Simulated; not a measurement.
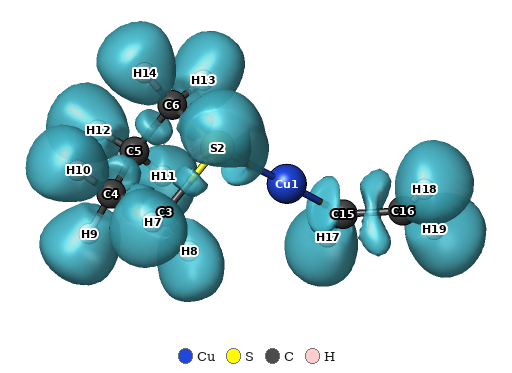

*C6H11CuS (Cu(THT)(vinyl)). Isosurface of the electron localisation function at 0.8 (cyan), seen at a tilt. Only the valence region is drawn (cores and ρ < 0.01 e/Å³ removed).*

Geometry: PBE-D4/def2-SVP; not at a stationary point (largest force 0.9 eV/Å).

Level of theory: RKS PBE0-D4/def2-TZVP.

Input

```
crystal:
  periodic: [false, false, false]
  atoms:
    - {symbol: Cu, position_ang: [0.357179, 1.040728, -1.099415]}
    - {symbol: S, position_ang: [0.361216, 1.074960, 1.145762]}
    - {symbol: C, position_ang: [1.272853, -0.526614, 1.477680]}
    - {symbol: C, position_ang: [0.216720, -1.543089, 1.929831]}
    - {symbol: C, position_ang: [-1.100870, -1.187808, 1.229843]}
    - {symbol: C, position_ang: [-1.304292, 0.309186, 1.448211]}
    - {symbol: H, position_ang: [2.049959, -0.330319, 2.241299]}
    - {symbol: H, position_ang: [1.766301, -0.819593, 0.530995]}
    - {symbol: H, position_ang: [0.548358, -2.576611, 1.700324]}
    - {symbol: H, position_ang: [0.080524, -1.479481, 3.030821]}
    - {symbol: H, position_ang: [-1.023395, -1.389903, 0.139343]}
    - {symbol: H, position_ang: [-1.957360, -1.771854, 1.626112]}
    - {symbol: H, position_ang: [-2.022169, 0.777113, 0.748081]}
    - {symbol: H, position_ang: [-1.604863, 0.544747, 2.489994]}
    - {symbol: C, position_ang: [0.325080, 0.961259, -2.980714]}
    - {symbol: C, position_ang: [0.577065, 1.999877, -3.811194]}
    - {symbol: H, position_ang: [0.081262, 0.002219, -3.488354]}
    - {symbol: H, position_ang: [0.830943, 3.011231, -3.442525]}
    - {symbol: H, position_ang: [0.545508, 1.903942, -4.916095]}
basis:
  gaussian: {orbitals: def2-TZVP, initial_orbitals: start.molden}
hamiltonian: {xc: pbe0, dispersion: d4}
scf: {omitted_lower_state_checks: [starts]}
output: {forces: true, orbitals: {seedname: orbitals}}
```

Run with:

```sh
dft run in.yaml --threads 4 --pin off --events-out ev --progress --plain --max-ram 4787MiB
```

### What do the ELF domains correspond to?

The ELF exceeds this value in four regions between bonded C–C atoms (shared pairs), two regions between bonded C–S atoms (shared pairs), eleven regions around hydrogen nuclei, one lobe of the valence shell of C pointing towards Cu (polar bonds) and one lobe on S, pointing away from the bonds (lone pairs). Profiles from the grid: C–C (1.35 Å): the ELF peaks at about 0.90 between the atoms; a covalent bond. C–S (1.86 Å): the ELF peaks at about 0.90 between the atoms (localised, covalent bonding).

The PBE0-D4/def2-TZVP single point behind this (19 atoms in its input) took 15 s of wall time on 4 threads of Intel Xeon Platinum 8581C. The host was shared, and the program was a development build.
